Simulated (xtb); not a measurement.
## Geometry relaxation of C₃ClGeN₃O₃ (part 2 of 4)

The same run, continued: C₃ClGeN₃O₃ (GeCl(NCO)3); GFN2-xTB (xtb 6.7.1). 

Geometry of the input (Å):
```
Ge -0.0438  0.0433  0.4986
Cl -0.0345  0.0472  2.6531
N  1.5779  0.0244  -0.2543
C  2.8376  -0.1127  -0.3832
O  3.9318  -0.1359  -0.5738
N  -0.8257  1.4396  -0.1714
C  -1.4057  2.4547  -0.3985
O  -1.9762  3.4755  -0.5569
N  -0.8131  -1.4706  -0.1969
C  -1.4499  -2.4748  -0.3479
O  -1.9201  -3.4213  -0.5736
```

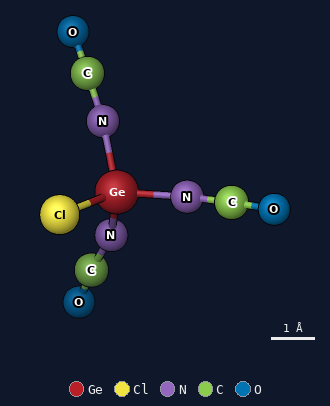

**Figure 1.** The structure as given in the input (ball-and-stick view, seen at a tilt). Sticks mark near contacts.

What the program printed, continued
```
 iter      E             dE          RMSdq      gap      omega  full diag
   1    -34.4293285 -0.344293E+02  0.522E-01    5.66       0.0  T
   2    -34.4294328 -0.104355E-03  0.302E-01    5.70       1.0  T
   3    -34.4294080  0.248530E-04  0.155E-01    5.70       1.0  T
   4    -34.4294449 -0.368924E-04  0.718E-02    5.71       1.0  T
   5    -34.4294427  0.219540E-05  0.450E-02    5.71       1.0  T
   6    -34.4294879 -0.451753E-04  0.192E-02    5.71       1.6  T
   7    -34.4294882 -0.374342E-06  0.153E-02    5.71       2.0  T
   8    -34.4294895 -0.123505E-05  0.724E-03    5.71       4.2  T
   9    -34.4294896 -0.137604E-06  0.268E-03    5.71      11.2  T
  10    -34.4294896 -0.359310E-07  0.943E-04    5.71      32.0  T
  11    -34.4294896 -0.194159E-08  0.580E-04    5.71      52.0  T
     SCC iter.                  ...        0 min,  0.006 sec
     gradient                   ...        0 min,  0.004 sec
 * total energy  :   -34.0146947 Eh     change        0.1821723E-02 Eh
   gradient norm :     0.0400240 Eh/α   predicted    -0.1112397E-02 (-161.06%)
   displ. norm   :     0.2614863 α      lambda       -0.5822766E-02
   maximum displ.:     0.1967687 α      in ANC's #4, #5, #7, ...

........................................................................
.............................. CYCLE    6 ..............................
........................................................................

 iter      E             dE          RMSdq      gap      omega  full diag
   1    -34.4301105 -0.344301E+02  0.552E-01    5.63       0.0  T
   2    -34.4302972 -0.186682E-03  0.350E-01    5.63       1.0  T
   3    -34.4301279  0.169277E-03  0.210E-01    5.63       1.0  T
   4    -34.4302762 -0.148320E-03  0.789E-02    5.64       1.0  T
   5    -34.4304029 -0.126669E-03  0.447E-02    5.63       1.0  T
   6    -34.4304485 -0.456086E-04  0.125E-02    5.64       2.4  T
   7    -34.4304492 -0.717742E-06  0.941E-03    5.64       3.2  T
   8    -34.4304495 -0.261441E-06  0.494E-03    5.64       6.1  T
   9    -34.4304495 -0.644141E-07  0.352E-03    5.64       8.6  T
  10    -34.4304496 -0.484676E-07  0.116E-03    5.64      26.1  T
  11    -34.4304496 -0.467606E-08  0.414E-04    5.64      72.9  T
  12    -34.4304496 -0.220382E-09  0.305E-04    5.64      98.8  T
     SCC iter.                  ...        0 min,  0.006 sec
     gradient                   ...        0 min,  0.004 sec
 * total energy  :   -34.0162876 Eh     change       -0.1592918E-02 Eh
   gradient norm :     0.0382769 Eh/α   predicted    -0.3110447E-02 (  95.27%)
   displ. norm   :     0.2150337 α      lambda       -0.3385669E-02
   maximum displ.:     0.1054117 α      in ANC's #13, #3, #1, ...

........................................................................
.............................. CYCLE    7 ..............................
........................................................................

 iter      E             dE          RMSdq      gap      omega  full diag
   1    -34.4526592 -0.344527E+02  0.528E-01    6.02       0.0  T
   2    -34.4529048 -0.245636E-03  0.377E-01    5.98       1.0  T
   3    -34.4528775  0.272850E-04  0.207E-01    5.99       1.0  T
   4    -34.4526043  0.273235E-03  0.159E-01    5.96       1.0  T
   5    -34.4529000 -0.295686E-03  0.866E-02    5.97       1.0  T
   6    -34.4530480 -0.148085E-03  0.323E-02    5.97       1.0  T
   7    -34.4530502 -0.219070E-05  0.252E-02    5.97       1.2  T
   8    -34.4530532 -0.299443E-05  0.103E-02    5.96       2.9  T
   9    -34.4530535 -0.259342E-06  0.482E-03    5.96       6.3  T
  10    -34.4530536 -0.810444E-07  0.143E-03    5.96      21.0  T
  11    -34.4530536 -0.297962E-08  0.481E-04    5.96      62.6  T
  12    -34.4530536 -0.157847E-09  0.320E-04    5.96      94.2  T
     SCC iter.                  ...        0 min,  0.006 sec
     gradient                   ...        0 min,  0.004 sec
 * total energy  :   -34.0156752 Eh     change        0.6123519E-03 Eh
   gradient norm :     0.0397766 Eh/α   predicted    -0.1771112E-02 (-389.23%)
   displ. norm   :     0.3078792 α      lambda       -0.4098700E-02
   maximum displ.:     0.2380053 α      in ANC's #5, #3, #1, ...

........................................................................
.............................. CYCLE    8 ..............................
........................................................................

 iter      E             dE          RMSdq      gap      omega  full diag
   1    -34.4492404 -0.344492E+02  0.664E-01    5.91       0.0  T
   2    -34.4492620 -0.215926E-04  0.388E-01    5.91       1.0  T
   3    -34.4489579  0.304115E-03  0.134E-01    5.91       1.0  T
   4    -34.4492623 -0.304433E-03  0.370E-02    5.91       1.0  T
   5    -34.4492879 -0.255918E-04  0.203E-02    5.91       1.5  T
   6    -34.4492925 -0.458938E-05  0.375E-03    5.91       8.0  T
   7    -34.4492925 -0.392397E-07  0.269E-03    5.91      11.2  T
   8    -34.4492925 -0.990046E-08  0.199E-03    5.91      15.1  T
   9    -34.4492925 -0.951167E-08  0.114E-03    5.91      26.4  T
  10    -34.4492925 -0.819735E-08  0.416E-04    5.91      72.5  T
  11    -34.4492925 -0.402018E-09  0.198E-04    5.91     152.5  T
     SCC iter.                  ...        0 min,  0.006 sec
     gradient                   ...        0 min,  0.004 sec
 * total energy  :   -34.0149967 Eh     change        0.6785566E-03 Eh
   gradient norm :     0.0412567 Eh/α   predicted    -0.2243605E-02 (-430.64%)
   displ. norm   :     0.2712177 α      lambda       -0.7130623E-02
   maximum displ.:     0.1310177 α      in ANC's #5, #13, #14, ...

........................................................................
.............................. CYCLE    9 ..............................
........................................................................

 iter      E             dE          RMSdq      gap      omega  full diag
   1    -34.4225461 -0.344225E+02  0.640E-01    5.44       0.0  T
   2    -34.4229318 -0.385766E-03  0.410E-01    5.50       1.0  T
   3    -34.4228775  0.542776E-04  0.270E-01    5.48       1.0  T
   4    -34.4226308  0.246700E-03  0.209E-01    5.50       1.0  T
   5    -34.4230002 -0.369345E-03  0.115E-01    5.48       1.0  T
   6    -34.4232544 -0.254189E-03  0.411E-02    5.49       1.0  T
   7    -34.4232577 -0.336717E-05  0.327E-02    5.49       1.0  T
   8    -34.4232626 -0.485280E-05  0.140E-02    5.50       2.2  T
   9    -34.4232629 -0.273008E-06  0.755E-03    5.50       4.0  T
  10    -34.4232631 -0.191045E-06  0.155E-03    5.50      19.4  T
  11    -34.4232631 -0.135404E-07  0.614E-04    5.50      49.1  T
  12    -34.4232631 -0.362043E-09  0.441E-04    5.50      68.4  T
     SCC iter.                  ...        0 min,  0.006 sec
     gradient                   ...        0 min,  0.004 sec
 * total energy  :   -34.0153363 Eh     change       -0.3396315E-03 Eh
   gradient norm :     0.0583063 Eh/α   predicted    -0.3827574E-02 (1026.98%)
   displ. norm   :     0.1389282 α      lambda       -0.4158396E-02
   maximum displ.:     0.0906614 α      in ANC's #13, #14, #12, ...

........................................................................
.............................. CYCLE   10 ..............................
........................................................................

 iter      E             dE          RMSdq      gap      omega  full diag
   1    -34.4448298 -0.344448E+02  0.376E-01    5.84       0.0  T
   2    -34.4450184 -0.188593E-03  0.262E-01    5.83       1.0  T
   3    -34.4450549 -0.364944E-04  0.152E-01    5.83       1.0  T
   4    -34.4448698  0.185137E-03  0.133E-01    5.81       1.0  T
   5    -34.4450360 -0.166280E-03  0.716E-02    5.82       1.0  T
   6    -34.4451210 -0.849582E-04  0.256E-02    5.82       1.2  T
   7    -34.4451225 -0.144922E-05  0.203E-02    5.82       1.5  T
   8    -34.4451243 -0.189460E-05  0.734E-03    5.81       4.1  T
   9    -34.4451244 -0.906177E-07  0.344E-03    5.81       8.8  T
  10    -34.4451245 -0.379492E-07  0.138E-03    5.81      21.8  T
  11    -34.4451245 -0.387242E-08  0.383E-04    5.81      78.7  T
  12    -34.4451245 -0.797371E-10  0.268E-04    5.81     112.4  T
     SCC iter.                  ...        0 min,  0.006 sec
     gradient                   ...        0 min,  0.004 sec
 * total energy  :   -34.0173535 Eh     change       -0.2017202E-02 Eh
   gradient norm :     0.0090293 Eh/α   predicted    -0.2119333E-02 (   5.06%)
   displ. norm   :     0.0468878 α      lambda       -0.1940189E-03
   maximum displ.:     0.0339194 α      in ANC's #5, #3, #2, ...

........................................................................
.............................. CYCLE   11 ..............................
........................................................................

 iter      E             dE          RMSdq      gap      omega  full diag
   1    -34.4434764 -0.344435E+02  0.893E-02    5.82       0.0  T
   2    -34.4434778 -0.135334E-05  0.543E-02    5.82       1.0  T
   3    -34.4434617  0.160992E-04  0.355E-02    5.82       1.0  T
   4    -34.4434781 -0.163634E-04  0.102E-02    5.82       3.0  T
   5    -34.4434791 -0.101386E-05  0.777E-03    5.82       3.9  T
   6    -34.4434805 -0.144661E-05  0.164E-03    5.82      18.3  T
   7    -34.4434805 -0.957242E-08  0.116E-03    5.82      26.0  T
   8    -34.4434805 -0.388055E-08  0.645E-04    5.82      46.8  T
   9    -34.4434805 -0.129896E-08  0.313E-04    5.82      96.2  T
     SCC iter.                  ...        0 min,  0.004 sec
     gradient                   ...        0 min,  0.003 sec
 * total energy  :   -34.0174592 Eh     change       -0.1057176E-03 Eh
   gradient norm :     0.0053837 Eh/α   predicted    -0.9722168E-04 (  -8.04%)
   displ. norm   :     0.0226855 α      lambda       -0.4396217E-04
   maximum displ.:     0.0137048 α      in ANC's #2, #1, #5, ...

........................................................................
.............................. CYCLE   12 ..............................
........................................................................

 iter      E             dE          RMSdq      gap      omega  full diag
   1    -34.4427981 -0.344428E+02  0.301E-02    5.81       0.0  T
   2    -34.4427984 -0.284816E-06  0.182E-02    5.81       1.7  T
   3    -34.4427974  0.984662E-06  0.107E-02    5.81       2.8  T
   4    -34.4427983 -0.868562E-06  0.403E-03    5.81       7.5  T
   5    -34.4427986 -0.381737E-06  0.172E-03    5.81      17.5  T
   6    -34.4427987 -0.502137E-07  0.648E-04    5.81      46.6  T
   7    -34.4427987 -0.149463E-09  0.537E-04    5.81      56.1  T
     SCC iter.                  ...        0 min,  0.004 sec
     gradient                   ...        0 min,  0.004 sec
 * total energy  :   -34.0174970 Eh     change       -0.3775191E-04 Eh
   gradient norm :     0.0047094 Eh/α   predicted    -0.2199186E-04 ( -41.75%)
   displ. norm   :     0.0734932 α      lambda       -0.1221405E-03
   maximum displ.:     0.0447868 α      in ANC's #2, #1, #5, ...

........................................................................
.............................. CYCLE   13 ..............................
........................................................................

 iter      E             dE          RMSdq      gap      omega  full diag
   1    -34.4427296 -0.344427E+02  0.975E-02    5.81       0.0  T
   2    -34.4427304 -0.774792E-06  0.576E-02    5.81       1.0  T
   3    -34.4427289  0.153104E-05  0.128E-02    5.81       2.4  T
   4    -34.4427295 -0.593658E-06  0.760E-03    5.81       4.0  T
   5    -34.4427304 -0.900446E-06  0.419E-03    5.81       7.2  T
   6    -34.4427308 -0.386082E-06  0.140E-03    5.81      21.5  T
   7    -34.4427308 -0.292113E-08  0.769E-04    5.81      39.2  T
   8    -34.4427308 -0.195977E-08  0.545E-04    5.81      55.3  T
     SCC iter.                  ...        0 min,  0.004 sec
     gradient                   ...        0 min,  0.004 sec
 * total energy  :   -34.0175649 Eh     change       -0.6794303E-04 Eh
   gradient norm :     0.0033236 Eh/α   predicted    -0.6140109E-04 (  -9.63%)
   displ. norm   :     0.0175759 α      lambda       -0.1116470E-04
   maximum displ.:     0.0091515 α      in ANC's #3, #6, #2, ...

........................................................................
.............................. CYCLE   14 ..............................
........................................................................

 iter      E             dE          RMSdq      gap      omega  full diag
   1    -34.4434341 -0.344434E+02  0.285E-02    5.81       0.0  T
   2    -34.4434345 -0.361221E-06  0.171E-02    5.81       1.8  T
   3    -34.4434338  0.620390E-06  0.994E-03    5.81       3.0  T
   4    -34.4434345 -0.650996E-06  0.327E-03    5.81       9.2  T
   5    -34.4434347 -0.163388E-06  0.201E-03    5.81      15.0  T
   6    -34.4434347 -0.823959E-07  0.351E-04    5.81      85.8  T
   7    -34.4434347 -0.206025E-08  0.178E-04    5.81     169.6  T
     SCC iter.                  ...        0 min,  0.004 sec
     gradient                   ...        0 min,  0.004 sec
 * total energy  :   -34.0175733 Eh     change       -0.8369736E-05 Eh
   gradient norm :     0.0013833 Eh/α   predicted    -0.5583387E-05 ( -33.29%)
   displ. norm   :     0.0487280 α      lambda       -0.1171808E-04
   maximum displ.:     0.0285697 α      in ANC's #3, #6, #2, ...

   *** GEOMETRY OPTIMIZATION CONVERGED AFTER 14 ITERATIONS ***

------------------------------------------------------------------------
 total energy gain   :        -0.0309069 Eh      -19.3944 kcal/mol
 total RMSD          :         0.1352178 a0        0.0716 Å
 total power (kW/mol):        -5.7961558 (step) -523.0606 (real)
------------------------------------------------------------------------

 ANCopt (total)                0 d,  0 h,  0 min,  0.155 sec
 optimizer setup                ...        0 min,  0.000 sec (  0.034%)
 model hessian                  ...        0 min,  0.000 sec (  0.161%)
 ANC generation                 ...        0 min,  0.000 sec (  0.118%)
 coordinate transformation      ...        0 min,  0.000 sec (  0.051%)
 single point calculation       ...        0 min,  0.152 sec ( 97.937%)
 optimization log               ...        0 min,  0.001 sec (  0.633%)
 hessian update                 ...        0 min,  0.000 sec (  0.064%)
 rational function              ...        0 min,  0.001 sec (  0.702%)

================
 final structure:
================
11
 xtb: 6.7.1
Ge          -0.00002519743370        0.00854673258279        0.49639224089122
Cl           0.02070739724780       -0.02244983291901        2.56607232261382
N            1.63221098685866        0.05200481735511       -0.21222686143300
C            2.81088693011448       -0.06476012503705       -0.35821913649043
O            3.93993381848831       -0.15340693013289       -0.55686448109728
N           -0.84225781006457        1.43073877124340       -0.15383109078746
C           -1.43514657135420        2.44261829377440       -0.36868091922969
O           -2.00427955345111        3.40955871750171       -0.62088229276775
N           -0.81071646799981       -1.41080055639097       -0.21221641592166
C           -1.42602352186284       -2.42427153198251       -0.34599515100104
O           -2.00675001054320       -3.39834835599503       -0.53814821477695

 Bond Distances (Angstroems)
 ---------------------------
Ge1-Cl2=2.0700       Ge1-N3=1.7800        Ge1-N6=1.7762        Ge1-N9=1.7815        Cl2-Ge1=2.0700       N3-Ge1=1.7800
N3-C4=1.1934         C4-N3=1.1934         C4-O5=1.1498         O5-C4=1.1498         N6-Ge1=1.7762        N6-C7=1.1923
C7-N6=1.1923         C7-O8=1.1500         O8-C7=1.1500         N9-Ge1=1.7815        N9-C10=1.1932        C10-N9=1.1932
C10-O11=1.1502       O11-C10=1.1502
 N  C  Rav=1.1930 sigma=0.0005  Rmin=1.1923  Rmax=1.1934     3
 O  C  Rav=1.1500 sigma=0.0002  Rmin=1.1498  Rmax=1.1502     3
 Ge N  Rav=1.7792 sigma=0.0023  Rmin=1.7762  Rmax=1.7815     3
 Ge Cl Rav=2.0700 sigma=0.0000  Rmin=2.0700  Rmax=2.0700     1

 selected bond angles (degree)
 --------------------
N3-Ge1-Cl2=112.91              N6-Ge1-Cl2=112.50              N6-Ge1-N3=105.64               N9-Ge1-Cl2=112.97
N9-Ge1-N3=106.16               N9-Ge1-N6=106.05               C4-N3-Ge1=162.18               O5-C4-N3=176.86
C7-N6-Ge1=168.90               O8-C7-N6=177.71                C10-N9-Ge1=162.94              O11-C10-N9=176.79

 selected dihedral angles (degree)
 ---------------------------------
C4-N3-Ge1-Cl2= 22.97          C4-N3-Ge1-N6=146.32           C4-N3-Ge1-N9=258.66           O5-C4-N3-Ge1=179.48
C7-N6-Ge1-Cl2=  1.30          C7-N6-Ge1-N3=237.70           C7-N6-Ge1-N9=125.28           O8-C7-N6-Ge1=181.48
C10-N9-Ge1-Cl2=  6.19         C10-N9-Ge1-N3=130.46          C10-N9-Ge1-N6=242.51          O11-C10-N9-Ge1=183.34
           -------------------------------------------------
          |                Final Singlepoint                |
           -------------------------------------------------
```

Timing: the xtb run behind this (11 atoms in its input) needed 0.23 s (wall time) on one thread of Intel Xeon Platinum 8488C (Sapphire Rapids). Launch command: `xtb struc.xyz --opt lax --gfn 2 | tee xtb.out`. The host was shared with other jobs.
